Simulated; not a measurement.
Si2H6: several calculations on one system

**1. Relaxation**

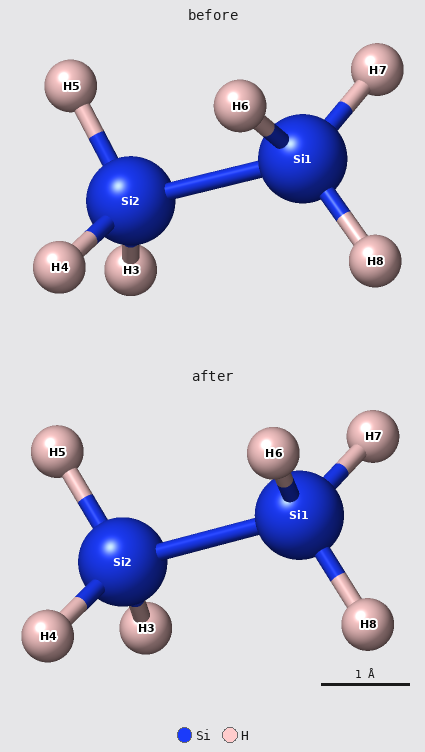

The structure of Si$_{2}$H$_{6}$ before (top) and after (bottom) a relaxation, at one scale.

The picture is a ball-and-stick view, seen at a tilt.

The run was meant to prepare an end point of a later path (reaction) calculation, from a guessed geometry; whether the relaxed structure still is that end point isn't judged here.

Theory: RKS PBE0-D4/cc-pVDZ. Settings: no spin polarisation; force threshold 0.03 eV/Å; at most 50 steps.

> What changed between the two?

The atom that moves furthest after the best rigid fit is H6 (0.48 Å). Largest moves by element: H 0.48 Å, Si 0.11 Å. Near-neighbour distances that change, for instance: Si1–Si2 2.244 → 2.349 Å, Si1–H6 1.468 → 1.499 Å, Si1–H7 1.494 → 1.499 Å. Bond angles that change, for instance: Si2–Si1–H6 90.0° → 109.6°, Si1–Si2–H3 119.1° → 110.8°, Si2–Si1–H8 116.4° → 110.5°. After 3 geometry steps the energy has fallen by 5.26 kcal/mol. Largest force component: 1.4 eV/Å at the start, 0.02 eV/Å at the end. The run took 7.2 s on 1 thread of Intel(R) Xeon(R) Platinum 8488C (Sapphire Rapids) (shared host), peak memory 0.14 GiB.

**2. Relaxation**

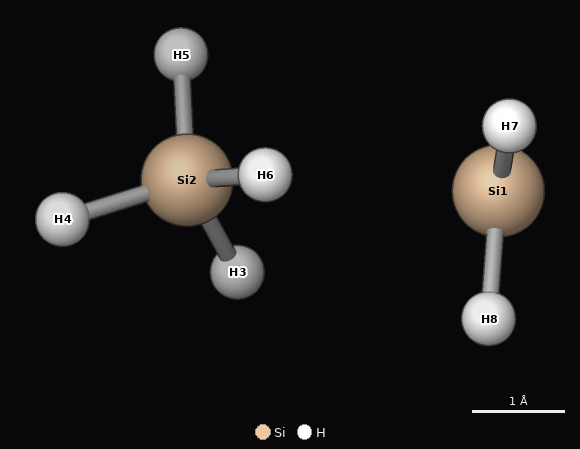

This is the input geometry for a relaxation of Si₂H₆. Style: ball-and-stick. Shown at a tilt.

The run was meant to prepare an end point of a later path (reaction) calculation, from a guessed geometry; whether the relaxed structure still is that end point isn't judged here.

The calculation used RKS PBE0-D4/cc-pVDZ.

The input:
```yaml
crystal:
  periodic: [false, false, false]
  atoms:
    - { symbol: Si, position_ang: [-1.015874, 0.380578, -0.110316] }
    - { symbol: Si, position_ang: [1.504953, -0.043263, 2.161249] }
    - { symbol: H, position_ang: [0.321124, -0.813154, 2.661251] }
    - { symbol: H, position_ang: [2.775712, -0.754275, 2.521151] }
    - { symbol: H, position_ang: [1.512212, 1.349754, 2.708046] }
    - { symbol: H, position_ang: [1.489221, 0.021366, 0.682908] }
    - { symbol: H, position_ang: [-0.215324, 0.933437, -1.313363] }
    - { symbol: H, position_ang: [-0.849823, -1.074444, -0.617027] }
basis:
  gaussian: { orbitals: cc-pVDZ }
hamiltonian:
  xc: pbe0
  dispersion: d4
relax:
  f_tol: 0.03
  max_steps: 50
output:
  orbitals: {}
```

Run as
```bash
dft run input.yaml --threads 1 --pin off --max-ram 2048MiB --backend cpu --events-out ev --progress --plain --runs-dir out
```

> Predict the outcome.

The atom that moves furthest after the best rigid fit is H6 (2.04 Å). By element the largest moves are H 2.04 Å, Si 1.34 Å. Among the contacts that change: Si2–H6 1.480 → 3.194 Å, Si1–H6 2.652 → 1.500 Å, Si1–Si2 3.420 → 2.348 Å, Si1–H7 1.547 → 1.500 Å. New bonds form, among them: Si1–H6 (2.65 → 1.50 Å), Si1–Si2 (3.42 → 2.35 Å). Bonds break, among them: Si2–H6 (1.48 → 3.19 Å). Bond angles that change, for instance: H7–Si1–H8 91.5° → 108.7°, H3–Si2–H5 111.1° → 108.7°. The energy falls by 233.0 kJ/mol in 20 accepted moves (21 points after the start). Largest force component: 0.69 eV/Å at the start, 0.0016 eV/Å at the end. The line search rejected the trial step at point 7 of the run, counted from 0. The forces were under the threshold at step 17 (counted from 0), but the run went on from there.

The structure at the end:

```xyz
8

Si    0.2336   -0.0814    0.0082
Si    1.1470    0.0813    2.1652
H     0.7588   -1.1139    2.9837
H     2.6435    0.1478    2.0911
H     0.6436    1.3172    2.8496
H     0.7618   -1.3000   -0.6884
H     0.5949    1.1293   -0.7999
H    -1.2609   -0.1802    0.0845
```

After the run, drawn alike:

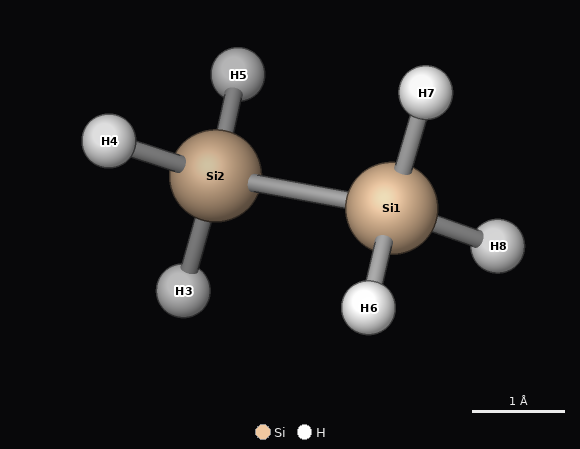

Limits of the set-up: the start holds two separate molecules, 2.7 Å apart at their closest, whose relative position is a soft coordinate.

**3. Path**

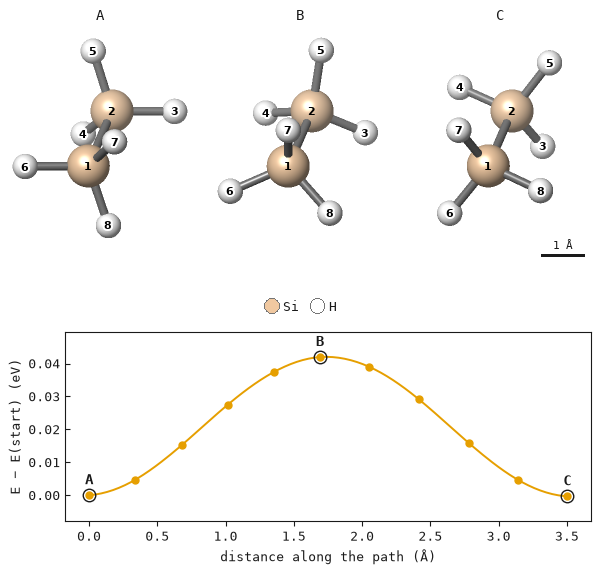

A search for the minimum-energy path of Si₂H₆ by the nudged elastic band. Images are numbered from 0 (start) to 10 (end). Frames A to C are images 0, 5, 10. Style: ball-and-stick. Shown from a free direction.

All numbers below come from RKS PBE0-D4/cc-pVDZ. Settings: 9 movable images; climbing image; force threshold 0.05 eV/Å; iteration limit 60; starting path through a guess of the saddle point.

**Read off the barrier and say what moves.**

The two ends have nearly the same energy, and the highest point, image 5, lies 0.042 eV above the start. No bond forms or breaks between the ends. The band converged in 10 iterations, with a climbing image at the top. At the top, the vibrational analysis gives one imaginary mode (122i cm⁻¹), as a transition state must have.
